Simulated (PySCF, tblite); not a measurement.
# C3H17ClGe3OSi3, a complex of two parts: infrared bands, NMR shifts, interaction energy and electronic excitations, part 2 of 4

tblite 0.8.0 and PySCF 2.14.0. Atoms count from 0, parts from 1. Earlier steps stand in the parts before.

## 4. NMR shieldings: PBE0/pcSseg-1

Job settings and geometry (Å):

```
{"job": {"kind": "nmr", "xc": "PBE0", "basis": "pcSseg-1"}, "charge": 0, "multiplicity": 1, "parts": [{"atoms": "0-16", "charge": 0, "multiplicity": 1}, {"atoms": "17-27", "charge": 0, "multiplicity": 1}]}
C      0.575127    -1.968212    -1.250918
C      1.068634    -1.142216    -2.159165
Ge     0.975559     0.810210    -2.017493
Si    -0.369917     1.598218    -0.247236
Si    -0.379440     0.939425     2.015650
O     -1.757623     0.181640     1.798281
Ge    -2.409376     0.288796    -0.047606
H      0.067092    -1.605464    -0.367341
H      0.646967    -3.043092    -1.335362
H      1.567567    -1.560833    -3.026221
H      0.723302     1.307422    -3.435079
H      2.418449     1.251295    -1.835126
H     -0.878896     2.908663    -0.709468
H      0.710601     0.022290     2.354283
H     -0.494213     2.058768     2.945721
H     -3.816444     0.796703     0.309180
H     -2.675542    -1.227955    -0.196695
Cl    -3.607479     0.202695    -2.637213
C     -2.469831    -0.859043    -3.495547
Si    -1.898908     0.029898    -5.096120
Ge    -2.173580     2.300489    -4.638649
H     -2.981665    -1.797912    -3.684514
H     -1.646003    -1.053053    -2.811068
H     -0.536729    -0.420073    -5.398452
H     -2.774904    -0.427479    -6.180897
H     -3.580431     2.786592    -4.803858
H     -1.396346     3.192382    -5.567770
H     -1.765001     2.761058    -3.274680
```

With the program's defaults for keys left out, this is: GIAO PBE0/pcSseg-1 NMR shielding, non-relativistic, gas phase.

Log:

```text
coarse grid: 110544 points
cycle   1  E = -7756.8949041779  dE = -1.169e+00  |g| = 1.712e+00  |ddm| = 5.146e+00
cycle   2  E = -7755.5555491634  dE =  1.339e+00  |g| = 2.900e+00  |ddm| = 4.194e+00
cycle   3  E = -7757.0429742287  dE = -1.487e+00  |g| = 8.397e-01  |ddm| = 4.015e+00
cycle   4  E = -7757.1770020810  dE = -1.340e-01  |g| = 1.321e-01  |ddm| = 8.494e-01
cycle   5  E = -7757.1786648458  dE = -1.663e-03  |g| = 4.366e-02  |ddm| = 1.578e-01
cycle   6  E = -7757.1790388735  dE = -3.740e-04  |g| = 2.086e-02  |ddm| = 6.588e-02
cycle   7  E = -7757.1791454277  dE = -1.066e-04  |g| = 5.706e-03  |ddm| = 2.117e-02
cycle   8  E = -7757.1791528599  dE = -7.432e-06  |g| = 1.576e-03  |ddm| = 7.189e-03
final grid: 222800 points
cycle   9  E = -7757.1791772016  dE =  6.614e-07  |g| = 2.496e-03  |ddm| = 6.930e-03
cycle  10  E = -7757.1791738828  dE =  3.319e-06  |g| = 4.475e-03  |ddm| = 8.028e-03
cycle  11  E = -7757.1791788900  dE = -5.007e-06  |g| = 4.459e-04  |ddm| = 4.745e-03
cycle  12  E = -7757.1791789388  dE = -4.877e-08  |g| = 5.282e-05  |ddm| = 5.859e-04
cycle  13  E = -7757.1791789392  dE = -4.602e-10  |g| = 1.620e-05  |ddm| = 5.671e-05
converged SCF energy = -7757.1791789392

GIAO shielding tensors (ppm)
atom      isotropic    diamagn.    paramagn.     s11        s22        s33       span
  0 C       39.680     259.205    -219.526    -84.891     45.401    158.529    243.420
  1 C       41.051     262.720    -221.669    -75.208     27.951    170.411    245.619
  2 Ge    1571.128    2757.544   -1186.417   1440.656   1559.472   1713.255    272.599
  3 Si     402.370     881.478    -479.108    251.308    427.008    528.795    277.488
  4 Si     367.688     878.729    -511.041    299.542    328.782    474.739    175.197
  5 O      232.292     399.620    -167.328    122.927    218.289    355.660    232.733
  6 Ge    1396.152    2759.133   -1362.981   1277.305   1333.895   1577.256    299.951
  7 H       24.927      36.061     -11.135     21.037     24.422     29.321      8.284
  8 H       24.878      30.347      -5.469     21.617     24.428     28.589      6.972
  9 H       24.807      31.162      -6.355     22.390     24.242     27.789      5.399
 10 H       27.424      32.651      -5.228     20.570     23.398     38.303     17.733
 11 H       27.332      30.039      -2.707     20.949     21.259     39.787     18.837
 12 H       26.012      29.444      -3.433     23.484     25.447     29.104      5.621
 13 H       25.695      29.586      -3.891     22.358     23.760     30.967      8.609
 14 H       25.631      28.709      -3.078     22.217     23.113     31.562      9.345
 15 H       25.309      29.920      -4.611     17.181     23.748     34.999     17.818
 16 H       25.208      30.762      -5.554     18.639     24.011     32.975     14.336
 17 Cl     851.219    1150.672    -299.453    748.608    828.360    976.688    228.080
 18 C      155.226     254.598     -99.372    129.947    140.389    195.343     65.396
 19 Si     399.036     878.534    -479.498    332.960    409.468    454.679    121.719
 20 Ge    1704.000    2757.293   -1053.294   1671.014   1714.361   1726.624     55.610
 21 H       28.640      29.208      -0.568     23.580     26.111     36.229     12.648
 22 H       28.404      33.357      -4.953     22.083     26.483     36.646     14.563
 23 H       27.382      27.126       0.256     23.527     25.995     32.623      9.096
 24 H       27.291      27.270       0.021     23.052     24.723     34.097     11.046
 25 H       28.430      29.430      -1.001     21.150     23.308     40.831     19.681
 26 H       28.716      28.247       0.469     21.747     22.729     41.673     19.926
 27 H       28.443      30.281      -1.839     20.767     24.466     40.094     19.327

== part 1 alone, relaxed ==
coarse grid: 67920 points
cycle   1  E = -4888.7846182547  dE = -7.048e-01  |g| = 1.487e+00  |ddm| = 4.043e+00
cycle   2  E = -4887.6906702427  dE =  1.094e+00  |g| = 2.618e+00  |ddm| = 3.529e+00
cycle   3  E = -4888.9433537054  dE = -1.253e+00  |g| = 6.519e-01  |ddm| = 3.288e+00
cycle   4  E = -4889.0217290235  dE = -7.838e-02  |g| = 1.280e-01  |ddm| = 6.562e-01
cycle   5  E = -4889.0233817140  dE = -1.653e-03  |g| = 3.432e-02  |ddm| = 1.220e-01
cycle   6  E = -4889.0236300730  dE = -2.484e-04  |g| = 1.589e-02  |ddm| = 4.995e-02
cycle   7  E = -4889.0236908741  dE = -6.080e-05  |g| = 4.581e-03  |ddm| = 1.512e-02
cycle   8  E = -4889.0236961526  dE = -5.278e-06  |g| = 1.000e-03  |ddm| = 5.721e-03
final grid: 137272 points
cycle   9  E = -4889.0236996755  dE =  2.505e-07  |g| = 1.506e-03  |ddm| = 3.610e-03
cycle  10  E = -4889.0236985365  dE =  1.139e-06  |g| = 2.677e-03  |ddm| = 4.489e-03
cycle  11  E = -4889.0237002784  dE = -1.742e-06  |g| = 2.652e-04  |ddm| = 2.672e-03
cycle  12  E = -4889.0237002959  dE = -1.750e-08  |g| = 3.486e-05  |ddm| = 3.415e-04
cycle  13  E = -4889.0237002961  dE = -2.010e-10  |g| = 8.206e-06  |ddm| = 3.204e-05
converged SCF energy = -4889.0237002961

GIAO shielding tensors (ppm)
atom      isotropic    diamagn.    paramagn.     s11        s22        s33       span
  0 C       42.336     258.267    -215.931    -80.807     51.644    156.172    236.979
  1 C       44.259     261.155    -216.895    -69.578     32.867    169.488    239.066
  2 Ge    1568.301    2755.276   -1186.975   1446.749   1548.660   1709.495    262.746
  3 Si     402.572     880.909    -478.337    257.189    430.970    519.556    262.367
  4 Si     355.230     878.575    -523.345    276.472    322.156    467.062    190.590
  5 O      264.756     399.749    -134.994    152.857    253.396    388.013    235.156
  6 Ge    1308.555    2758.472   -1449.917   1130.879   1216.442   1578.345    447.466
  7 H       24.960      35.572     -10.612     21.940     24.180     28.760      6.819
  8 H       24.971      29.480      -4.509     22.646     23.817     28.449      5.803
  9 H       24.901      29.811      -4.910     23.127     23.802     27.774      4.647
 10 H       27.351      29.057      -1.706     20.743     22.123     39.187     18.444
 11 H       27.425      29.033      -1.608     20.995     22.081     39.199     18.205
 12 H       26.165      28.640      -2.474     23.202     25.013     30.281      7.079
 13 H       25.565      29.074      -3.508     22.523     23.824     30.348      7.825
 14 H       25.522      28.229      -2.707     22.258     23.356     30.953      8.696
 15 H       25.040      28.356      -3.316     18.837     21.018     35.265     16.428
 16 H       24.975      29.476      -4.501     20.018     20.784     34.125     14.107

== part 2 alone, relaxed ==
coarse grid: 42632 points
cycle   1  E = -2868.1130713896  dE = -5.551e-01  |g| = 8.325e-01  |ddm| = 3.044e+00
cycle   2  E = -2868.1087621493  dE =  4.309e-03  |g| = 7.837e-01  |ddm| = 7.782e-01
cycle   3  E = -2868.1547254845  dE = -4.596e-02  |g| = 7.751e-02  |ddm| = 4.799e-01
cycle   4  E = -2868.1553262863  dE = -6.008e-04  |g| = 1.449e-02  |ddm| = 6.791e-02
cycle   5  E = -2868.1553758871  dE = -4.960e-05  |g| = 3.132e-03  |ddm| = 1.782e-02
cycle   6  E = -2868.1553781427  dE = -2.256e-06  |g| = 1.258e-03  |ddm| = 3.960e-03
final grid: 85528 points
cycle   7  E = -2868.1553734037  dE =  3.733e-07  |g| = 1.789e-03  |ddm| = 2.897e-03
cycle   8  E = -2868.1553725161  dE =  8.877e-07  |g| = 2.603e-03  |ddm| = 3.713e-03
cycle   9  E = -2868.1553742214  dE = -1.705e-06  |g| = 6.177e-05  |ddm| = 2.147e-03
cycle  10  E = -2868.1553742223  dE = -9.836e-10  |g| = 1.655e-05  |ddm| = 7.813e-05
converged SCF energy = -2868.1553742223

GIAO shielding tensors (ppm)
atom      isotropic    diamagn.    paramagn.     s11        s22        s33       span
  0 Cl     876.406    1147.654    -271.247    734.781    852.607   1041.831    307.050
  1 C      158.143     251.994     -93.852    134.550    144.277    195.600     61.050
  2 Si     400.438     878.841    -478.403    330.373    413.749    457.192    126.819
  3 Ge    1709.289    2757.173   -1047.884   1686.454   1714.332   1727.082     40.629
  4 H       28.518      28.990      -0.472     22.777     26.702     36.076     13.299
  5 H       28.709      29.790      -1.081     23.152     26.763     36.213     13.061
  6 H       27.304      28.042      -0.738     23.069     25.081     33.762     10.693
  7 H       27.280      27.977      -0.696     23.551     25.343     32.947      9.396
  8 H       28.309      29.349      -1.040     21.151     23.854     39.921     18.770
  9 H       28.751      29.013      -0.262     22.195     22.367     41.690     19.496
 10 H       28.368      29.550      -1.182     21.150     24.115     39.841     18.691
```

It took 3.9 min on 1 thread of Intel Xeon 6975P-C, shared host; peak memory 2.9 GiB.

Shifts follow as δ = σ(reference) − σ, with reference shieldings (ppm) from runs at the same level and on the same kind of geometry: $^{1}$H TMS 31.72, $^{13}$C TMS 186.9, $^{29}$Si TMS 349.2, $^{17}$O H2O 336.1, $^{73}$Ge GeMe4 1331, $^{35}$Cl HCl 950. The references are single molecules in the gas phase, so shifts against H2O, NH3, PH3, H3PO4 or CFCl3 are not on the usual liquid scales and can be off by tens of ppm.

```tsv
atoms	environment	σ (ppm)	δ (ppm)
C0	carbon bonded to C, 2 H	39.7	147.2
C1	carbon bonded to C, Ge, H	41.1	145.9
C18	carbon bonded to Cl, Si, 2 H	155.2	31.7
H9	hydrogen on a carbon bonded to C, Ge	24.81	6.91
H8	hydrogen on a carbon bonded to C	24.88	6.84
H7	hydrogen on a carbon bonded to C	24.93	6.79
H16	hydrogen on a germanium bonded to O, Si	25.21	6.51
H15	hydrogen on a germanium bonded to O, Si	25.31	6.41
H14	hydrogen on a silicon bonded to O, Si	25.63	6.09
H13	hydrogen on a silicon bonded to O, Si	25.69	6.02
H12	hydrogen on a silicon bonded to 2 Ge, Si	26.01	5.71
H24	hydrogen on a silicon bonded to C, Ge	27.29	4.43
H11	hydrogen on a germanium bonded to C, Si	27.33	4.39
H23	hydrogen on a silicon bonded to C, Ge	27.38	4.34
H10	hydrogen on a germanium bonded to C, Si	27.42	4.29
H22	hydrogen on a carbon bonded to Cl, Si	28.40	3.31
H25	hydrogen on a germanium bonded to Si	28.43	3.29
H27	hydrogen on a germanium bonded to Si	28.44	3.27
H21	hydrogen on a carbon bonded to Cl, Si	28.64	3.08
H26	hydrogen on a germanium bonded to Si	28.72	3.00
Ge6	germanium bonded to O, Si, 2 H	1396	-65
Ge2	germanium bonded to C, Si, 2 H	1571	-240
Ge20	germanium bonded to Si, 3 H	1704	-373
Si4	silicon bonded to O, Si, 2 H	367.7	-18.5
Si19	silicon bonded to C, Ge, 2 H	399.0	-49.9
Si3	silicon bonded to 2 Ge, Si, H	402.4	-53.2
O5	oxygen bonded to Ge, Si	232.3	103.8
Cl17	chlorine bonded to C	851	99
```

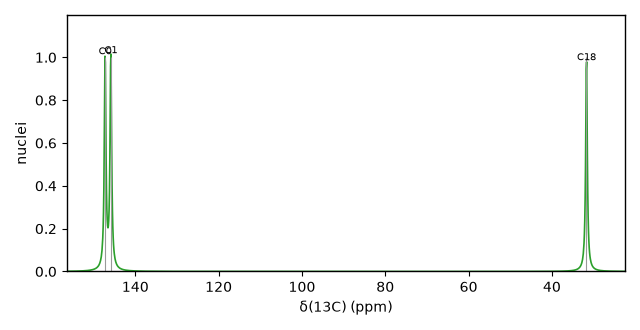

$^{13}$C lines at the computed shifts, without couplings. Lines are broadened to a width of 0.46 ppm (Lorentzian).

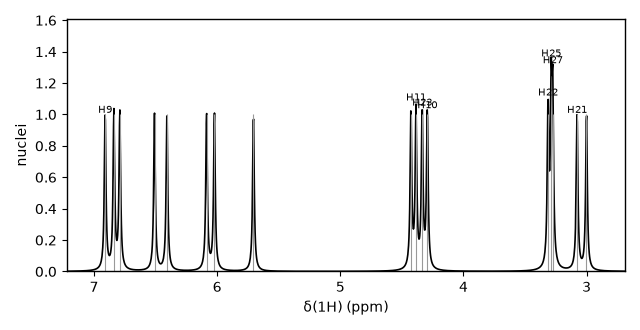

$^{1}$H lines at the computed shifts, without couplings. Lines are broadened to a width of 0.02 ppm (Lorentzian).

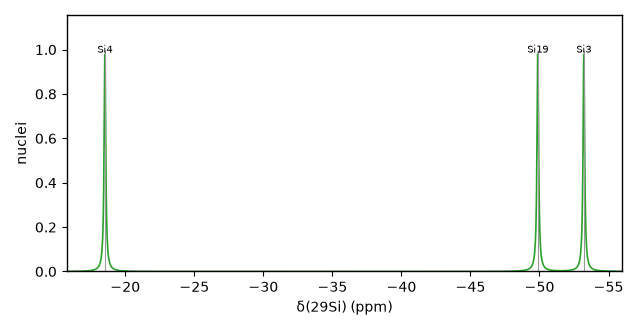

$^{29}$Si lines at the computed shifts, without couplings. Lines are broadened to a width of 0.14 ppm (Lorentzian).

The run also stored atomic charges by several schemes (e):

```tsv
atoms	Mulliken	IAO	Hirshfeld	ESP fit
C0	-0.15	-0.28	-0.09	-0.35
C1	-0.50	-0.37	-0.13	-0.26
Ge2	0.09	0.35	0.22	0.24
Si3	0.03	0.00	0.09	-0.06
Si4	0.77	0.84	0.31	0.58
O5	-0.76	-0.90	-0.37	-0.52
Ge6	0.15	0.47	0.25	0.23
Cl17	-0.12	-0.01	0.06	-0.09
C18	-0.52	-0.52	-0.12	-0.31
Si19	0.53	0.49	0.25	0.35
Ge20	-0.23	0.17	0.17	0.05
```

IAO charges:

C0 -0.28; C1 -0.37; Ge2 0.35; Si3 0.00; Si4 0.84; O5 -0.90; Ge6 0.47; H7 0.14; H8 0.15; H9 0.15; H10 -0.08; H11 -0.07; H12 -0.06; H13 -0.14; H14 -0.14; H15 -0.07; H16 -0.07; Cl17 -0.01; C18 -0.52; Si19 0.49; Ge20 0.17; H21 0.18; H22 0.17; H23 -0.10; H24 -0.09; H25 -0.06; H26 -0.08; H27 -0.07

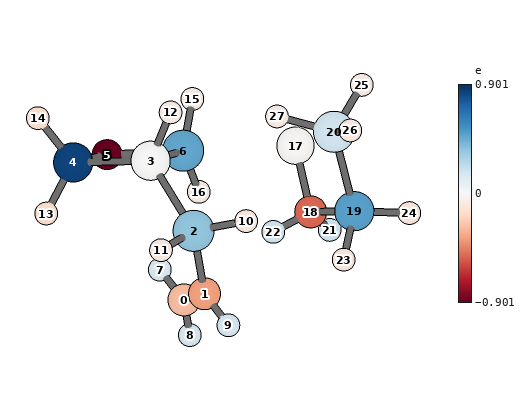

IAO charges, as colours on the atoms.

Mayer bond orders: C0–C1 1.95, C1–Ge2 0.87, Ge2–Si3 0.86, Si3–Si4 0.80, Si4–O5 1.18, O5–Ge6 0.61, Ge6–Si3 0.81, Cl17–C18 0.93, C18–Si19 0.83, Si19–Ge20 0.90.

Ring of atoms Si3, Si4, O5, Ge6: NICS(0) -0.6, NICS(1) -0.3, NICS(1)zz 6.9 ppm (means of both faces).

Against the parts alone, each relaxed by itself:

```tsv
atom	σ alone (ppm)	σ in the cluster	shift on binding (ppm)
Ge6	1308.56	1396.15	-87.60
O5	264.76	232.29	+32.46
Cl17	876.41	851.22	+25.19
Si4	355.23	367.69	-12.46
Ge20	1709.29	1704.00	+5.29
H22	28.71	28.40	+0.31
H15	25.04	25.31	-0.27
H16	24.98	25.21	-0.23
H12	26.17	26.01	+0.15
```

## 5. Counterpoise and decomposition: PBE0-D3(BJ)/def2-SVP

Settings changed since step 4:

```diff
@@ -1,2 +1,2 @@
-{"job": {"kind": "nmr", "xc": "PBE0", "basis": "pcSseg-1"}, "charge": 0, "multiplicity": 1, "parts": [{"atoms": "0-16", "charge": 0, "multiplicity": 1}, {"atoms": "17-27", "charge": 0, "multiplicity": 1}]}
+{"job": {"kind": "inter", "xc": "PBE0", "basis": "def2-SVP", "disp": "d3bj", "pairs": false}, "charge": 0, "multiplicity": 1, "parts": [{"atoms": "0-16", "charge": 0, "multiplicity": 1}, {"atoms": "17-27", "charge": 0, "multiplicity": 1}]}
 C      0.575127    -1.968212    -1.250918
```

Level: PBE0-D3(BJ)/def2-SVP interaction energy, counterpoise and uncorrected, gas phase.

Log:

```text
part 1, own basis, geometry of the cluster
coarse grid: 67920 points
cycle   1  E = -4888.4812715811  dE = -6.165e-01  |g| = 9.972e-01  |ddm| = 4.153e+00
cycle   2  E = -4887.2400832878  dE =  1.241e+00  |g| = 2.497e+00  |ddm| = 3.593e+00
cycle   3  E = -4888.6528637696  dE = -1.413e+00  |g| = 2.942e-01  |ddm| = 3.136e+00
cycle   4  E = -4888.6669354867  dE = -1.407e-02  |g| = 1.441e-01  |ddm| = 4.355e-01
cycle   5  E = -4888.6703921031  dE = -3.457e-03  |g| = 2.480e-02  |ddm| = 1.222e-01
cycle   6  E = -4888.6705468985  dE = -1.548e-04  |g| = 1.194e-02  |ddm| = 3.411e-02
cycle   7  E = -4888.6705841998  dE = -3.730e-05  |g| = 2.531e-03  |ddm| = 1.280e-02
cycle   8  E = -4888.6705860120  dE = -1.812e-06  |g| = 6.188e-04  |ddm| = 4.090e-03
final grid: 137272 points
cycle   9  E = -4888.6705412041  dE =  2.568e-08  |g| = 8.038e-04  |ddm| = 2.564e-03
cycle  10  E = -4888.6705409664  dE =  2.377e-07  |g| = 1.268e-03  |ddm| = 2.636e-03
cycle  11  E = -4888.6705414046  dE = -4.382e-07  |g| = 2.092e-04  |ddm| = 1.516e-03
cycle  12  E = -4888.6705414154  dE = -1.077e-08  |g| = 2.104e-05  |ddm| = 2.231e-04
cycle  13  E = -4888.6705414154  dE = -6.548e-11  |g| = 6.160e-06  |ddm| = 2.270e-05
converged SCF energy = -4888.6705414154

part 2, own basis, geometry of the cluster
coarse grid: 42632 points
cycle   1  E = -2867.8630202560  dE = -5.047e-01  |g| = 3.579e-01  |ddm| = 3.103e+00
cycle   2  E = -2867.8665502673  dE = -3.530e-03  |g| = 3.490e-01  |ddm| = 5.845e-01
cycle   3  E = -2867.8816731142  dE = -1.512e-02  |g| = 2.568e-02  |ddm| = 2.895e-01
cycle   4  E = -2867.8817760623  dE = -1.029e-04  |g| = 1.147e-02  |ddm| = 3.475e-02
cycle   5  E = -2867.8818081820  dE = -3.212e-05  |g| = 3.416e-03  |ddm| = 1.321e-02
cycle   6  E = -2867.8818112274  dE = -3.045e-06  |g| = 7.298e-04  |ddm| = 4.230e-03
final grid: 85528 points
cycle   7  E = -2867.8817874882  dE =  5.848e-08  |g| = 9.084e-04  |ddm| = 2.275e-03
cycle   8  E = -2867.8817873087  dE =  1.795e-07  |g| = 1.232e-03  |ddm| = 2.410e-03
cycle   9  E = -2867.8817877083  dE = -3.996e-07  |g| = 8.107e-05  |ddm| = 1.314e-03
cycle  10  E = -2867.8817877103  dE = -1.929e-09  |g| = 6.025e-06  |ddm| = 1.048e-04
cycle  11  E = -2867.8817877103  dE = -7.276e-12  |g| = 1.898e-06  |ddm| = 6.926e-06
converged SCF energy = -2867.8817877103

part 1, own basis, relaxed alone
coarse grid: 67920 points
cycle   1  E = -4888.4928674435  dE = -6.029e-01  |g| = 9.861e-01  |ddm| = 4.161e+00
cycle   2  E = -4887.4654389089  dE =  1.027e+00  |g| = 2.328e+00  |ddm| = 3.388e+00
cycle   3  E = -4888.6600409297  dE = -1.195e+00  |g| = 2.811e-01  |ddm| = 2.918e+00
cycle   4  E = -4888.6732380663  dE = -1.320e-02  |g| = 1.253e-01  |ddm| = 3.970e-01
cycle   5  E = -4888.6757788745  dE = -2.541e-03  |g| = 2.139e-02  |ddm| = 1.065e-01
cycle   6  E = -4888.6758933932  dE = -1.145e-04  |g| = 1.028e-02  |ddm| = 2.970e-02
cycle   7  E = -4888.6759210559  dE = -2.766e-05  |g| = 2.154e-03  |ddm| = 1.110e-02
cycle   8  E = -4888.6759224607  dE = -1.405e-06  |g| = 5.205e-04  |ddm| = 3.607e-03
final grid: 137272 points
cycle   9  E = -4888.6758774911  dE = -1.105e-08  |g| = 6.264e-04  |ddm| = 2.560e-03
cycle  10  E = -4888.6758773829  dE =  1.082e-07  |g| = 8.980e-04  |ddm| = 1.994e-03
cycle  11  E = -4888.6758776163  dE = -2.333e-07  |g| = 1.609e-04  |ddm| = 1.118e-03
cycle  12  E = -4888.6758776227  dE = -6.444e-09  |g| = 1.649e-05  |ddm| = 1.629e-04
cycle  13  E = -4888.6758776228  dE = -4.638e-11  |g| = 5.024e-06  |ddm| = 1.902e-05
converged SCF energy = -4888.6758776228

part 2, own basis, relaxed alone
coarse grid: 42632 points
cycle   1  E = -2867.8637034186  dE = -5.084e-01  |g| = 3.576e-01  |ddm| = 3.100e+00
cycle   2  E = -2867.8671494833  dE = -3.446e-03  |g| = 3.491e-01  |ddm| = 5.963e-01
cycle   3  E = -2867.8823216385  dE = -1.517e-02  |g| = 2.602e-02  |ddm| = 2.965e-01
cycle   4  E = -2867.8824278542  dE = -1.062e-04  |g| = 1.194e-02  |ddm| = 3.494e-02
cycle   5  E = -2867.8824629019  dE = -3.505e-05  |g| = 3.519e-03  |ddm| = 1.349e-02
cycle   6  E = -2867.8824661205  dE = -3.219e-06  |g| = 7.108e-04  |ddm| = 4.379e-03
final grid: 85528 points
cycle   7  E = -2867.8824489202  dE =  4.812e-08  |g| = 8.865e-04  |ddm| = 2.525e-03
cycle   8  E = -2867.8824487551  dE =  1.650e-07  |g| = 1.193e-03  |ddm| = 2.420e-03
cycle   9  E = -2867.8824491312  dE = -3.761e-07  |g| = 8.574e-05  |ddm| = 1.312e-03
cycle  10  E = -2867.8824491334  dE = -2.169e-09  |g| = 6.349e-06  |ddm| = 1.093e-04
cycle  11  E = -2867.8824491334  dE = -1.819e-12  |g| = 1.930e-06  |ddm| = 7.041e-06
converged SCF energy = -2867.8824491334

cluster
final grid: 222800 points
cycle   1  E = -7756.5588874726  dE = -1.684e-02  |g| = 5.011e-02  |ddm| = 6.981e-01
cycle   2  E = -7756.5591764066  dE = -2.889e-04  |g| = 4.416e-02  |ddm| = 1.528e-01
cycle   3  E = -7756.5597508162  dE = -5.744e-04  |g| = 9.262e-03  |ddm| = 7.351e-02
cycle   4  E = -7756.5597685024  dE = -1.769e-05  |g| = 4.960e-03  |ddm| = 1.401e-02
cycle   5  E = -7756.5597734541  dE = -4.952e-06  |g| = 1.592e-03  |ddm| = 6.950e-03
cycle   6  E = -7756.5597740778  dE = -6.238e-07  |g| = 3.198e-04  |ddm| = 2.105e-03
cycle   7  E = -7756.5597740945  dE = -1.670e-08  |g| = 8.506e-05  |ddm| = 3.738e-04
cycle   8  E = -7756.5597740961  dE = -1.539e-09  |g| = 4.262e-05  |ddm| = 1.151e-04
cycle   9  E = -7756.5597740965  dE = -4.329e-10  |g| = 8.073e-06  |ddm| = 4.955e-05
converged SCF energy = -7756.5597740965

part 1 in the basis of the cluster
final grid: 222800 points
cycle   1  E = -4888.6717733794  dE = -1.217e-03  |g| = 2.771e-03  |ddm| = 2.919e-01
cycle   2  E = -4888.6717764998  dE = -3.120e-06  |g| = 2.648e-03  |ddm| = 1.368e-02
cycle   3  E = -4888.6717778326  dE = -1.333e-06  |g| = 1.266e-03  |ddm| = 3.773e-03
cycle   4  E = -4888.6717781346  dE = -3.021e-07  |g| = 3.926e-04  |ddm| = 1.483e-03
cycle   5  E = -4888.6717781701  dE = -3.542e-08  |g| = 5.401e-05  |ddm| = 4.465e-04
cycle   6  E = -4888.6717781708  dE = -7.731e-10  |g| = 1.693e-05  |ddm| = 7.853e-05
converged SCF energy = -4888.6717781708

part 2 in the basis of the cluster
final grid: 222800 points
cycle   1  E = -2867.8853359230  dE = -3.571e-03  |g| = 9.617e-03  |ddm| = 3.308e-01
cycle   2  E = -2867.8853729842  dE = -3.706e-05  |g| = 5.920e-03  |ddm| = 3.054e-02
cycle   3  E = -2867.8853824258  dE = -9.442e-06  |g| = 1.547e-03  |ddm| = 1.152e-02
cycle   4  E = -2867.8853830527  dE = -6.269e-07  |g| = 6.622e-04  |ddm| = 2.816e-03
cycle   5  E = -2867.8853831744  dE = -1.217e-07  |g| = 9.025e-05  |ddm| = 7.318e-04
cycle   6  E = -2867.8853831768  dE = -2.439e-09  |g| = 1.435e-05  |ddm| = 1.244e-04
cycle   7  E = -2867.8853831769  dE = -7.094e-11  |g| = 6.459e-06  |ddm| = 3.143e-05
converged SCF energy = -2867.8853831769

Interaction energy (kcal/mol)
  counterpoise       -8.142
  uncorrected       -11.179
  dispersion part    -6.503
  deformation         3.829
  binding            -4.313

Decomposition of the uncorrected value (kcal/mol)
  electrostatic     -11.355
  Pauli              17.804
  orbital           -11.126
  dispersion         -6.503

Charge of each part in the cluster: -0.047 0.047
```

Run time: 2.4 min. Hardware: 1 thread of Intel Xeon 6975P-C, shared host; peak memory 1.6 GiB.

Contacts at this geometry (a selection, picked against the atoms' radii; other short pairs can be missing):

```tsv
atoms	distance (Å)	kind (by distance and angle)	angle (°)
Ge6···Cl17	2.85	tetrel bond	173
```

The decomposition goes in steps from the parts' own densities: electrostatics between them unchanged, then the rise on making their orbitals orthogonal (called Pauli here; it holds the exchange-correlation between the parts too, so it can be small or negative at long range), then orbital relaxation, then the dispersion term. Charges of the parts share the cluster's density out in proportion to the parts' own densities.

The SCF energies in the log hold no dispersion term; the tabulated energies do.

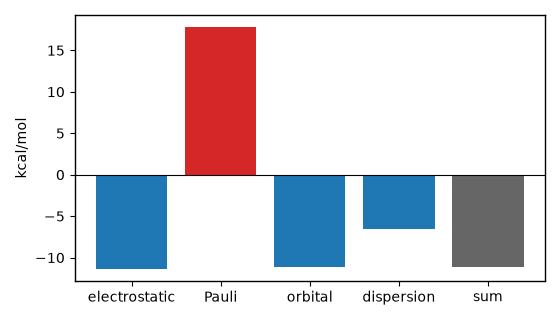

The terms of the uncorrected interaction energy.

The parts:

```tsv
part	SMILES	deformation (kcal/mol)	HOMO alone (eV)	charge in the cluster (e)
1	C=[CH][GeH2][SiH]1[SiH2][O][GeH2]1	3.40	-7.53	-0.047
2	ClC[SiH2][GeH3]	0.43	-8.06	0.047
```

(Part 2 of 4 ends here.)
